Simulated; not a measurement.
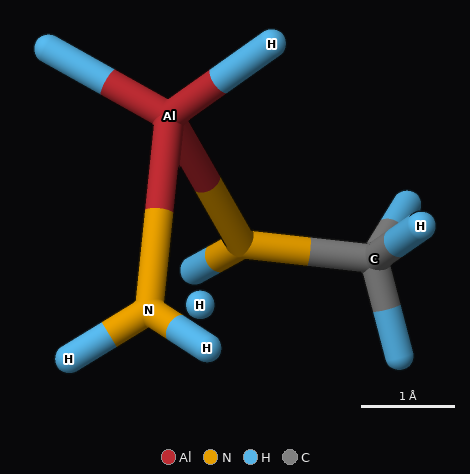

**Figure 1.** The starting structure (stick view, seen at a tilt). Sticks mark near contacts. Bond lengths as drawn: Al–H 1.54 Å, Al–N 2.24 Å, C–H 1.09 to 1.10 Å, C–N 1.45 Å and H–N 1.01 Å.

**Geometry relaxation, with input and output: CH₉AlN₂**

CH₉AlN₂, computed with RKS B3LYP/def2-SVP.

The input holds or restrains some coordinates. It belongs to a series of runs on one base structure; here: pulled along the bonds that form and break, towards end B.

### Log
```
The last accepted step is kept in [file] (removed where the run ends without a failure and the disk answers)
Engine: dft, x86_64-unknown-linux-gnu
Functional definition: B3LYP
  parameter a0 = 0.2
  parameter ax = 0.72
  parameter ac = 0.81
  exchange = (1 - a0 - ax)*slater_x + ax*b88_x + a0*exact_x
  correlation = (1 - ac)*vwn_rpa_c + ac*lyp_c
1152 factors; integrals over basis functions are off by at most 4.4e-4 eV
mean field evaluation 1: about -10745.5089 eV, gradient 7.0e1 eV
mean field evaluation 2: about -10724.9409 eV, gradient 1.1e2 eV
mean field evaluation 4: about -10756.1885 eV, gradient 6.0e0 eV
mean field evaluation 8: about -10756.2782 eV, gradient 1.0e-1 eV
mean field -10756.27821747 eV, -395.2859336249 hartree, gradient 2.6e-5 eV, S^2 0.000000; 0 other end points of the search recorded, 0 dependent functions left out
the calculation of the forces begins
reference -10756.27849972 eV, -395.2859439972 hartree; 21, 21 occupied and 84, 84 virtual orbitals, 1152 factors
relax step   1: F+E_penalty+E_count = -10756.27821747 eV  Δ(F+E_penalty+E_count) = +0.000e0 eV  max|allowed force component| = 2.586e0 eV/Å  E_restraint = 31.86413437 eV  max|allowed force component, restraints' pulls added| = 3.371e1 eV/Å  Δτ_max = 0.0000 Å  (25 SCF iters, accepted)
  distance Al 0 - N 5 = 2.2382 Å
  distance H 4 - N 1 = 1.3455 Å
  distance Al 0 - N 1 = 2.2374 Å
  distance H 4 - N 5 = 1.3445 Å
these checks for a lower state are left out or cut short: starts, cluster_reference, orbital_swaps, neighbouring_geometries, increment
1152 factors; integrals over basis functions are off by at most 3.5e-4 eV
mean field evaluation 16: about -10754.9706 eV, gradient 1.5e1 eV
mean field -10755.95269814 eV, -395.2739710102 hartree, gradient 6.2e-5 eV, S^2 0.000000; 0 other end points of the search recorded, 0 dependent functions left out
[... from here on the field's lines of each further geometry are left out, up to the last ...]
relax step   2: F+E_penalty+E_count = -10755.95269814 eV  Δ(F+E_penalty+E_count) = +3.255e-1 eV  max|allowed force component| = 4.846e0 eV/Å  E_restraint = 14.72128239 eV  max|allowed force component, restraints' pulls added| = 2.365e1 eV/Å  Δτ_max = 0.1975 Å  (30 SCF iters, accepted)
relax step   3: F+E_penalty+E_count = -10756.01445537 eV  Δ(F+E_penalty+E_count) = -6.176e-2 eV  max|allowed force component| = 3.472e0 eV/Å  E_restraint = 4.96977322 eV  max|allowed force component, restraints' pulls added| = 1.118e1 eV/Å  Δτ_max = 0.1948 Å  (31 SCF iters, accepted)
relax step   4: F+E_penalty+E_count = -10756.03833066 eV  Δ(F+E_penalty+E_count) = -2.388e-2 eV  max|allowed force component| = 2.059e0 eV/Å  E_restraint = 0.55021865 eV  max|allowed force component, restraints' pulls added| = 4.047e0 eV/Å  Δτ_max = 0.1930 Å  (28 SCF iters, accepted)
relax step   5: F+E_penalty+E_count = -10756.36826684 eV  Δ(F+E_penalty+E_count) = -3.299e-1 eV  max|allowed force component| = 2.470e0 eV/Å  E_restraint = 0.05351298 eV  max|allowed force component, restraints' pulls added| = 1.387e0 eV/Å  Δτ_max = 0.1948 Å  (27 SCF iters, accepted)
relax step   6: F+E_penalty+E_count = -10756.66785584 eV  Δ(F+E_penalty+E_count) = -2.996e-1 eV  max|allowed force component| = 1.687e0 eV/Å  E_restraint = 0.04403717 eV  max|allowed force component, restraints' pulls added| = 5.885e-1 eV/Å  Δτ_max = 0.2000 Å  (28 SCF iters, accepted)
relax step   7: F+E_penalty+E_count = -10756.68117600 eV  Δ(F+E_penalty+E_count) = -1.332e-2 eV  max|allowed force component| = 1.579e0 eV/Å  E_restraint = 0.03043236 eV  max|allowed force component, restraints' pulls added| = 5.476e-1 eV/Å  Δτ_max = 0.2000 Å  (26 SCF iters, accepted)
relax step   8: F+E_penalty+E_count = -10756.70488443 eV  Δ(F+E_penalty+E_count) = -2.371e-2 eV  max|allowed force component| = 1.420e0 eV/Å  E_restraint = 0.02849383 eV  max|allowed force component, restraints' pulls added| = 4.805e-1 eV/Å  Δτ_max = 0.1862 Å  (26 SCF iters, accepted)
relax step   9: F+E_penalty+E_count = -10756.71021877 eV  Δ(F+E_penalty+E_count) = -5.334e-3 eV  max|allowed force component| = 1.390e0 eV/Å  E_restraint = 0.03327697 eV  max|allowed force component, restraints' pulls added| = 9.840e-1 eV/Å  Δτ_max = 0.1949 Å  (26 SCF iters, accepted)
the calculation of the forces begins
reference -10756.73770934 eV, -395.3028196397 hartree; 21, 21 occupied and 84, 84 virtual orbitals, 1152 factors
relax step  10: F+E_penalty+E_count = -10756.73741930 eV  Δ(F+E_penalty+E_count) = -2.720e-2 eV  max|allowed force component| = 1.481e0 eV/Å  E_restraint = 0.03426815 eV  max|allowed force component, restraints' pulls added| = 3.552e-2 eV/Å  Δτ_max = 0.0651 Å  (25 SCF iters, accepted)
```

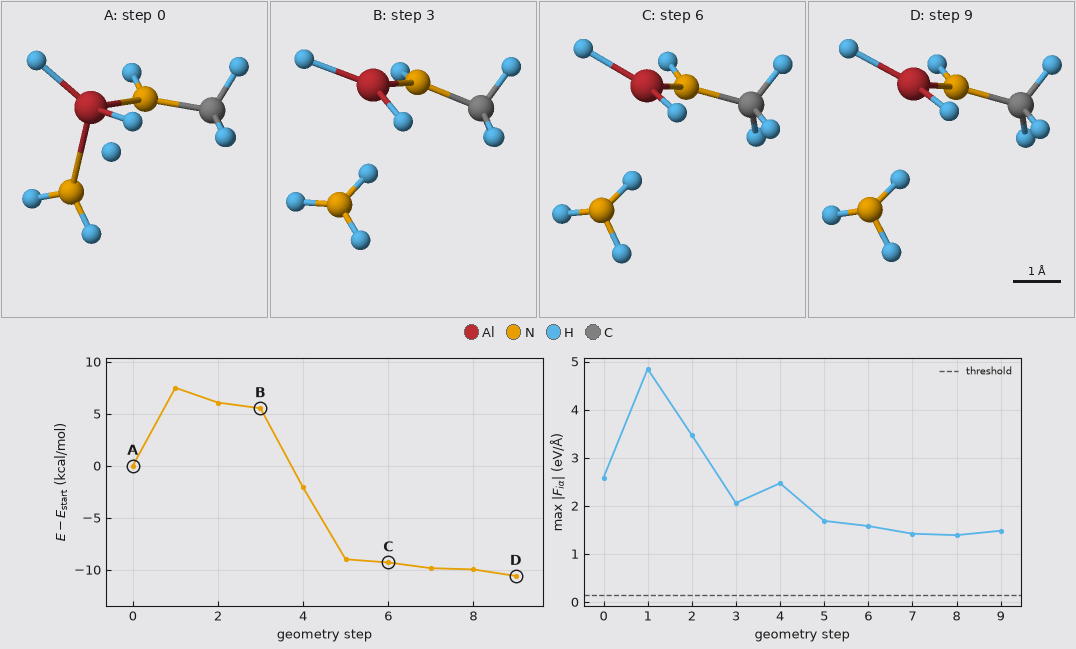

**Figure 2.** Frames of the restrained relaxation (ball-and-stick view, seen at a tilt) above the curves, on which the letters mark them (the first geometry is step 0 here and step 1 in the log).

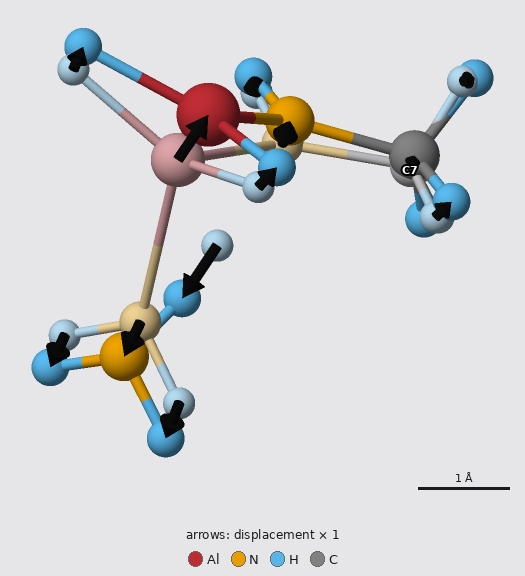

**Figure 3.** Start (faint) and end (solid) with the displacements as black arrows, at true length (ball-and-stick view, seen at a tilt). The two geometries are laid on each other by the best rigid fit. H5 moves most after the best rigid fit: 0.71 Å. Largest moves by element: H 0.71 Å, Al 0.61 Å, N 0.46 Å, C 0.15 Å. Among the contacts that change: Al1–N2 2.237 → 3.205 Å, Al1–N6 2.238 → 1.875 Å, N2–H5 1.345 → 1.025 Å, Al1–H3 1.541 → 1.581 Å. New bonds form: N2–H5 (1.35 → 1.02 Å). Bonds break: Al1–N2 (2.24 → 3.21 Å). Among the angles that change: H3–Al1–H4 118.7° → 126.4°, Al1–N6–C7 120.9° → 127.8°, Al1–N6–H10 124.3° → 118.3°. After 9 geometry steps the energy has fallen by 10.6 kcal/mol. The largest force component goes from 2.6 to 1.5 eV/Å. (Atoms are counted from 1 in the order of the input.)

```
  distance Al 0 - N 5 = 1.8751 Å
  distance H 4 - N 1 = 1.0247 Å
  distance Al 0 - N 1 = 3.2054 Å
  distance H 4 - N 5 = 2.3257 Å
1152 factors; integrals over basis functions are off by at most 4.8e-4 eV
mean field -10756.73741930 eV, -395.3028089806 hartree, gradient 6.9e-5 eV, S^2 0.000000; 1 other end points of the search recorded, 0 dependent functions left out
the calculation of the forces begins
reference -10756.73770934 eV, -395.3028196397 hartree; 21, 21 occupied and 84, 84 virtual orbitals, 1152 factors
Total energy: -10756.73770934 eV, -395.3028196397 hartree
Atom 0 at     0.919194     0.137050     1.499102 Å, force    -0.359501     0.021782    -1.481203 eV/Å
Atom 1 at    -1.931796     1.145184     0.435949 Å, force     0.286532    -0.090148     0.202128 eV/Å
Atom 2 at     1.436109     1.501812     2.106568 Å, force     0.000630     0.001975    -0.004410 eV/Å
Atom 3 at     0.513176    -1.157381     2.311114 Å, force     0.002193    -0.000478    -0.001262 eV/Å
Atom 4 at    -1.207247     0.867616    -0.233409 Å, force    -0.089037     0.011854    -0.059242 eV/Å
Atom 5 at     0.941750    -0.011092    -0.369987 Å, force     0.127971     0.024385     1.334564 eV/Å
Atom 6 at     0.777856    -1.213325    -1.171639 Å, force     0.009357     0.009389     0.014573 eV/Å
Atom 7 at    -2.204118     2.105628     0.225289 Å, force    -0.001088    -0.001527     0.008299 eV/Å
Atom 8 at    -2.749946     0.554670     0.281003 Å, force     0.035517     0.007990    -0.009474 eV/Å
Atom 9 at     1.331322     0.759202    -0.910241 Å, force    -0.006887     0.004537     0.002950 eV/Å
Atom 10 at     1.726377    -1.585829    -1.606621 Å, force     0.011787    -0.002909    -0.002166 eV/Å
Atom 11 at     0.372731    -2.030087    -0.551402 Å, force     0.000788     0.008828    -0.000053 eV/Å
Atom 12 at     0.074693    -1.073548    -2.015726 Å, force    -0.018261     0.004322    -0.004704 eV/Å
Dipole moment:    -0.175579     0.081465    -0.472141 e Å
```

### Trajectory as extended XYZ (Å, eV, eV/Å), 10 frames, from step=1 to step=10
```
13
Properties=species:S:1:pos:R:3:forces:R:3 step=1 energy=-10756.27822
Al    0.3645    0.3707    1.5856   -1.2137   0.4187  -2.5863
N    -1.5206    0.9756    0.5433    2.4232  -0.8729   0.3866
H     1.1712    1.5039    2.2482    0.2238   0.6270   0.0819
H     0.2495   -0.9836    2.3189   -0.1888  -0.5945   0.0525
H    -0.5604    0.5913   -0.3173    0.0592   0.0515  -0.2759
N     0.6711    0.1446   -0.6199   -1.2689   0.4163   2.1660
C     0.6597   -1.1656   -1.2421    0.1446   0.2551   0.1193
H    -1.8149    1.9294    0.3858   -0.0814   0.4341   0.1302
H    -2.3313    0.3746    0.4884   -0.3448  -0.2556   0.1721
H     1.1556    0.8185   -1.2007    0.2850   0.3016   0.0497
H     1.6735   -1.5340   -1.4321    0.2519  -0.2618  -0.0773
H     0.1680   -1.8649   -0.5641   -0.1500  -0.3986   0.0781
H     0.1142   -1.1606   -2.1940   -0.1401  -0.1208  -0.2966
13
Properties=species:S:1:pos:R:3:forces:R:3 step=2 energy=-10755.95270
Al    0.5478    0.3066    1.5732   -0.7977   0.1687  -3.4944
N    -1.6184    1.0036    0.4410    4.8462  -1.8346  -0.1623
H     1.1804    1.5154    2.2524    0.3237   0.7713   0.2310
H     0.2498   -0.9967    2.3224   -0.1864  -0.6909   0.1714
H    -0.7390    0.6568   -0.2642   -1.6324   0.7257   0.8615
N     0.7955    0.1079   -0.5580   -1.1251   0.7219   1.9800
C     0.6677   -1.1681   -1.2396    0.6108   0.1796   0.4919
H    -1.8389    1.9569    0.3795   -0.7366   1.6427  -0.1699
H    -2.3663    0.3677    0.4846   -1.5067  -0.7804   0.0005
H     1.1639    0.8179   -1.1981    0.2028  -0.0399   0.4946
H     1.6764   -1.5418   -1.4355    0.2299  -0.6878  -0.3469
H     0.1678   -1.8691   -0.5639   -0.1042  -0.3790   0.0026
H     0.1134   -1.1573   -2.1937   -0.1244   0.2026  -0.0600
13
Properties=species:S:1:pos:R:3:forces:R:3 step=3 energy=-10756.01446
Al    0.7066    0.2505    1.5442   -0.5249   0.0517  -3.4718
N    -1.6922    1.0233    0.3611    2.6505  -0.9464   0.7157
H     1.1841    1.5248    2.2551    0.2999   0.5979   0.1523
H     0.2476   -1.0043    2.3240   -0.0681  -0.5204   0.0686
H    -0.9204    0.7224   -0.2367    0.0070   0.0587  -0.4250
N     0.9218    0.0726   -0.4948   -0.9056   1.0712   1.2969
C     0.6790   -1.1674   -1.2311    0.7999  -0.0582   0.6849
H    -1.8543    1.9883    0.3763   -0.8376   1.5320  -0.0263
H    -2.3960    0.3532    0.4845   -1.5692  -0.6653   0.1257
H     1.1649    0.8152   -1.1860    0.0833  -0.4257   1.1489
H     1.6787   -1.5551   -1.4427    0.1288  -0.8994  -0.5113
H     0.1673   -1.8734   -0.5642   -0.0421  -0.3247  -0.0382
H     0.1130   -1.1502   -2.1897   -0.0218   0.5285   0.2795
13
Properties=species:S:1:pos:R:3:forces:R:3 step=4 energy=-10756.03833
Al    0.8814    0.1901    1.4890   -0.8503   0.2640  -2.0592
N    -1.8008    1.0562    0.3004    0.9659  -0.3531   0.7151
H     1.1958    1.5371    2.2527    0.2870   0.0509  -0.1676
H     0.2530   -1.0158    2.3175    0.2859  -0.1375  -0.2545
H    -1.0563    0.7680   -0.2777    1.0122  -0.3501  -0.9613
N     1.0404    0.0453   -0.4325   -1.0761   0.6696   0.2958
C     0.7073   -1.1696   -1.2074    0.7083  -0.2334   0.5374
H    -1.9005    2.0371    0.3870   -0.7966   0.7739   0.2136
H    -2.4613    0.3446    0.4987   -1.0669  -0.0664   0.2662
H     1.1708    0.8047   -1.1357    0.2688  -0.3511   1.2439
H     1.6827   -1.5950   -1.4649    0.0137  -0.7996  -0.4384
H     0.1700   -1.8835   -0.5640    0.0658  -0.1865  -0.0024
H     0.1176   -1.1194   -2.1632    0.1825   0.7193   0.6114
13
Properties=species:S:1:pos:R:3:forces:R:3 step=5 energy=-10756.36827
Al    0.8980    0.1845    1.4792   -0.2516   0.6095  -2.4695
N    -1.9226    1.0969    0.2719    1.1545  -0.3648   0.2759
H     1.2996    1.4932    2.1586    0.3071   0.7261   0.2842
H     0.4010   -1.0206    2.1968   -0.4165  -1.3115   0.7525
H    -1.1883    0.8150   -0.3614    0.0466  -0.0167  -0.1562
N     1.0060    0.0226   -0.3765    0.4174   0.1065   0.2250
C     0.7872   -1.2205   -1.1516   -0.7382   0.9883  -0.4681
H    -2.0444    2.0831    0.4013   -0.5201   0.1731   0.0678
H    -2.5985    0.3952    0.5079   -0.5008   0.1844   0.0587
H     1.3056    0.8109   -0.9952   -0.1895  -0.8973   0.7524
H     1.7007   -1.7352   -1.5126    0.0308   0.1615   0.0783
H     0.2060   -1.9505   -0.5605    0.1319   0.0594   0.0520
H     0.1497   -0.9746   -2.0578    0.5284  -0.4187   0.5470
13
Properties=species:S:1:pos:R:3:forces:R:3 step=6 energy=-10756.66786
Al    0.9308    0.1686    1.4776   -0.4108   0.1564  -1.6870
N    -1.9269    1.1187    0.3996    0.2158  -0.0205   0.5921
H     1.3815    1.5171    2.1362    0.1152   0.1624   0.0439
H     0.4640   -1.1146    2.2198   -0.0560  -0.3313   0.2316
H    -1.1805    0.8235   -0.2354   -0.3054   0.1058  -0.1458
N     0.9963    0.0082   -0.3856    0.3020   0.1139   0.8533
C     0.7916   -1.2171   -1.1643   -0.4795   0.4701  -0.2005
H    -2.1881    2.1047    0.2773    0.0080  -0.5885  -0.1210
H    -2.7329    0.4823    0.3882    0.3461   0.4344  -0.1990
H     1.3491    0.7784   -0.9713   -0.1078  -0.3905   0.3406
H     1.7160   -1.7125   -1.5260    0.0228   0.1366   0.0488
H     0.2449   -1.9593   -0.5554    0.0698   0.0281  -0.0460
H     0.1545   -0.9982   -2.0608    0.2798  -0.2770   0.2890
13
Properties=species:S:1:pos:R:3:forces:R:3 step=7 energy=-10756.68118
Al    0.8867    0.0782    1.4987   -0.1872   0.5988  -1.5794
N    -1.9453    1.1300    0.4299    0.3408  -0.2394   0.3732
H     1.4433    1.4794    1.9652    0.0000   0.0225   0.2422
H     0.4727   -1.1394    2.4181   -0.0074  -0.0581  -0.1497
H    -1.2261    0.8350   -0.2358   -0.0898   0.0825  -0.1092
N     0.9418    0.0116   -0.3773    0.0199  -0.5384   1.4149
C     0.7880   -1.1912   -1.1804    0.0634  -0.0886   0.0189
H    -2.1781    2.1076    0.2634   -0.0381  -0.0222  -0.0573
H    -2.7808    0.5590    0.2991    0.0405   0.0961  -0.0608
H     1.3885    0.7692   -0.8904   -0.0344   0.0239   0.0849
H     1.7407   -1.5810   -1.5970   -0.0400   0.0705  -0.0019
H     0.3713   -2.0087   -0.5633   -0.0076   0.0753  -0.0534
H     0.0973   -1.0498   -2.0301   -0.0602  -0.0229  -0.1224
13
Properties=species:S:1:pos:R:3:forces:R:3 step=8 energy=-10756.70488
Al    0.9391    0.1718    1.5031   -0.3950  -0.2285  -1.4199
N    -1.9437    1.0758    0.4191   -0.0529  -0.2013  -0.1243
H     1.4823    1.5347    2.1297   -0.1014  -0.1292  -0.1279
H     0.5419   -1.1415    2.3111    0.0512   0.1481  -0.0316
H    -1.2032    0.8956   -0.2740   -0.2076   0.0745   0.1325
N     0.9406   -0.0071   -0.3680    0.1627   0.1167   1.3639
C     0.7590   -1.2131   -1.1627    0.0633  -0.0529   0.1280
H    -2.1738    2.0744    0.3816    0.0037  -0.2054  -0.0594
H    -2.7838    0.5540    0.1129    0.4805   0.3153   0.2279
H     1.3358    0.7534   -0.9150    0.0321   0.0483  -0.0677
H     1.7057   -1.6074   -1.5856   -0.0233   0.0152   0.0083
H     0.3341   -2.0185   -0.5382    0.0231   0.0519  -0.0175
H     0.0662   -1.0722   -2.0139   -0.0364   0.0474  -0.0123
13
Properties=species:S:1:pos:R:3:forces:R:3 step=9 energy=-10756.71022
Al    0.9191    0.1378    1.4924   -0.2838   0.0278  -1.3859
N    -1.9402    1.1591    0.4595   -0.3561   0.2438  -0.2294
H     1.4250    1.5104    2.1062   -0.0184  -0.0639  -0.0517
H     0.5255   -1.1601    2.3119   -0.0030   0.0391  -0.0389
H    -1.1798    0.8922   -0.1797   -0.1625   0.1318  -0.0442
N     0.9512   -0.0162   -0.3768    0.0514   0.0455   1.3896
C     0.7743   -1.2165   -1.1779    0.0352  -0.0320   0.0452
H    -2.2482    2.1269    0.2093    0.2756  -0.9840   0.2129
H    -2.7294    0.5151    0.2585    0.4780   0.5234   0.1471
H     1.3486    0.7494   -0.9163   -0.0001   0.0413  -0.0185
H     1.7232   -1.6055   -1.5987   -0.0139  -0.0067  -0.0050
H     0.3476   -2.0235   -0.5583    0.0149   0.0103  -0.0170
H     0.0834   -1.0693   -2.0304   -0.0174   0.0237  -0.0041
13
Properties=species:S:1:pos:R:3:forces:R:3 step=10 energy=-10756.73742
Al    0.9192    0.1371    1.4991   -0.3595   0.0218  -1.4812
N    -1.9318    1.1452    0.4359    0.2865  -0.0901   0.2021
H     1.4361    1.5018    2.1066    0.0006   0.0020  -0.0044
H     0.5132   -1.1574    2.3111    0.0022  -0.0005  -0.0013
H    -1.2072    0.8676   -0.2334   -0.0890   0.0119  -0.0592
N     0.9417   -0.0111   -0.3700    0.1280   0.0244   1.3346
C     0.7779   -1.2133   -1.1716    0.0094   0.0094   0.0146
H    -2.2041    2.1056    0.2253   -0.0011  -0.0015   0.0083
H    -2.7499    0.5547    0.2810    0.0355   0.0080  -0.0095
H     1.3313    0.7592   -0.9102   -0.0069   0.0045   0.0029
H     1.7264   -1.5858   -1.6066    0.0118  -0.0029  -0.0022
H     0.3727   -2.0301   -0.5514    0.0008   0.0088  -0.0001
H     0.0747   -1.0735   -2.0157   -0.0183   0.0043  -0.0047
```

This output came from the following input.

### Input file
```yaml
crystal:
  periodic: [false, false, false]
  atoms:
    - { symbol: Al, position_ang: [0.3645, 0.3707, 1.5856] }
    - { symbol: "N", position_ang: [-1.5206, 0.9756, 0.5433] }
    - { symbol: H, position_ang: [1.1712, 1.5039, 2.2482] }
    - { symbol: H, position_ang: [0.2495, -0.9836, 2.3189] }
    - { symbol: H, position_ang: [-0.5604, 0.5913, -0.3173] }
    - { symbol: "N", position_ang: [0.6711, 0.1446, -0.6199] }
    - { symbol: C, position_ang: [0.6597, -1.1656, -1.2421] }
    - { symbol: H, position_ang: [-1.8149, 1.9294, 0.3858] }
    - { symbol: H, position_ang: [-2.3313, 0.3746, 0.4884] }
    - { symbol: H, position_ang: [1.1556, 0.8185, -1.2007] }
    - { symbol: H, position_ang: [1.6735, -1.534, -1.4321] }
    - { symbol: H, position_ang: [0.168, -1.8649, -0.5641] }
    - { symbol: H, position_ang: [0.1142, -1.1606, -2.194] }
basis:
  gaussian: { orbitals: def2-SVP }
hamiltonian:
  xc: b3lyp
relax:
  f_tol: 0.15
  max_steps: 25
  restrain:
    - { distance: [0, 5], at: 1.92, k: 30.0 }
    - { distance: [4, 1], at: 1.02, k: 30.0 }
    - { distance: [0, 1], at: 3.22, k: 30.0 }
    - { distance: [4, 5], at: 2.32, k: 30.0 }
```

Run as:
```bash
dft run input.yaml --threads 2 --pin off --max-ram 3072MiB --backend cpu --events-out ev --progress --plain --runs-dir out
```

### Key numbers

```tsv
quantity	value
outcome	converged under the restraints of the input
total energy	−10756.7377 eV
mean-field energy	−10756.7377 eV
largest force (length of the vector) at the end, held atoms and coordinates included	1.524 eV/Å
hardware	2 threads of AMD EPYC (Zen 3), 16 GiB of memory available, shared host
wall time	21 s (CPU time 40 s)
peak memory	0.24 GiB
```
